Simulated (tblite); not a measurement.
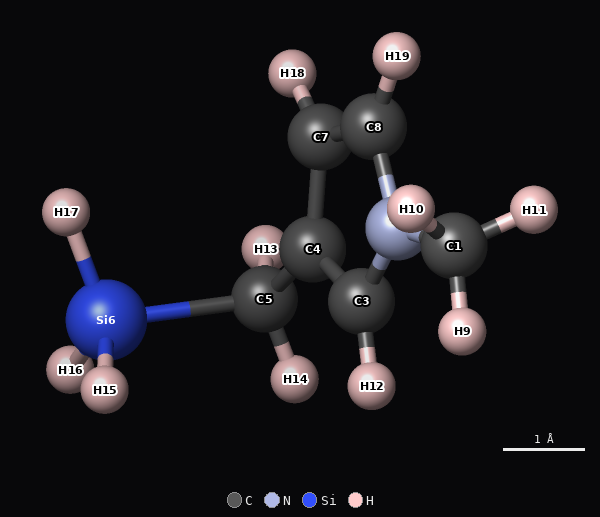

Fig. 1: The structure as given in the input (ball-and-stick view, seen at a tilt; atoms are numbered from 1 in the order of the input). Bond lengths as drawn: C–C 1.36 to 1.43 Å, C–H 1.07 to 1.09 Å, C–N 1.32 to 1.43 Å, C–Si 2.02 Å and H–Si 1.46 Å.

## C6H11NSi (charge +1): frequency calculation

- system: C6H11NSi, charge +1, multiplicity 2, SMILES CN1C=C(C[SiH3])[CH][CH+]1
- method: GFN2-xTB harmonic vibrations, gas phase (tblite 0.8.0)

It belongs to a series of runs on one base structure; here: electron removed.

The program's output:
```
mode    cm-1     km/mol
  1      64.1      0.97
  2      80.2      0.99
  3      96.8      0.29
  4     109.0      0.07
  5     192.2      4.69
  6     270.5      1.75
  7     281.7      4.30
  8     391.4      1.58
  9     476.2     26.96
 10     494.0     19.68
 11     519.3    140.93
 12     553.2      4.51
 13     612.1     34.46
 14     635.5      4.76
 15     712.5     91.64
 16     713.0     47.50
 17     740.9    147.47
 18     752.6     44.34
 19     758.0    332.72
 20     784.3     41.30
 21     807.3     21.82
 22     836.6     10.05
 23     970.0      1.88
 24     980.2      3.11
 25    1028.6      8.72
 26    1055.1     68.38
 27    1082.7     84.93
 28    1083.3     13.04
 29    1090.3     95.32
 30    1151.5     15.94
 31    1188.3      1.03
 32    1298.3     19.86
 33    1335.9     24.07
 34    1390.8      2.28
 35    1401.8     22.13
 36    1429.1     20.22
 37    1440.2     25.08
 38    1478.0     31.34
 39    1533.5      6.24
 40    1540.6     36.57
 41    2309.5     92.46
 42    2324.8    174.98
 43    2341.0    177.98
 44    2991.5      0.02
 45    3008.1      1.41
 46    3021.0     10.08
 47    3041.7      1.92
 48    3055.6      0.91
 49    3161.1      1.36
 50    3173.7      4.08
 51    3193.4      0.54
```

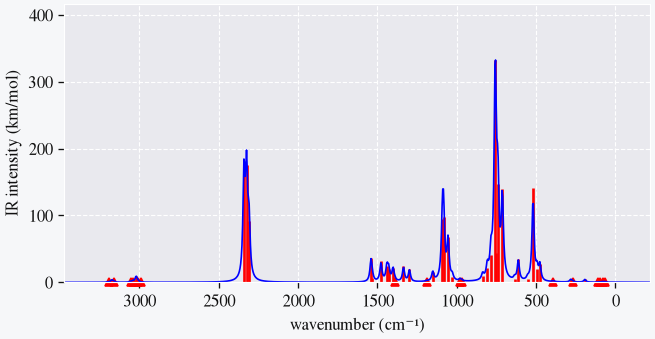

Fig. 2: Harmonic infrared spectrum, unscaled: sticks (degenerate modes added up, dark ones marked on the axis) with a Lorentzian envelope of 16 cm⁻¹ full width, scaled to the tallest stick. 51 modes from 64 to 3193 cm⁻¹, none imaginary. The strongest line is at 758 cm⁻¹ (333 km/mol).

This output came from the following input.

The input:
```
{"job": {"kind": "ir", "xc": "GFN2-xTB", "basis": "xTB"}, "charge": 1, "multiplicity": 2}
C     -2.955512     0.464291    -0.650235
N     -1.658716    -0.030588    -0.299539
C     -0.513240     0.218207    -0.914252
C      0.525447    -0.497485    -0.259280
C      1.909987    -0.512423    -0.613371
Si     2.857909     0.945819     0.415579
C     -0.104877    -1.174096     0.828953
C     -1.428170    -0.881027     0.771447
H     -2.885571     1.128223    -1.509022
H     -3.389545     1.007877     0.191349
H     -3.621793    -0.366263    -0.892908
H     -0.442075     0.845664    -1.782051
H      2.420220    -1.419787    -0.306035
H      2.095326    -0.276901    -1.656460
H      2.194637     2.171498    -0.022003
H      4.230643     0.780347    -0.043976
H      2.609288     0.622501     1.816468
H      0.383421    -1.812325     1.536552
H     -2.237183    -1.204284     1.396487
```

The first line tells a small driver script what to run in tblite; the rest is the geometry in Å.

Launch command:
```bash
OMP_NUM_THREADS=1 python <driver script> task.json out
```

Results in brief:

```tsv
quantity	value
outcome	converged
total energy	−616.8232 eV
zero-point energy	92.8950 kcal/mol
hardware	1 CPU thread, shared host
wall time	0.59 s
peak memory	0.18 GiB
```

Hardware: one thread of Arm Neoverse V2. The machine was shared with other jobs.
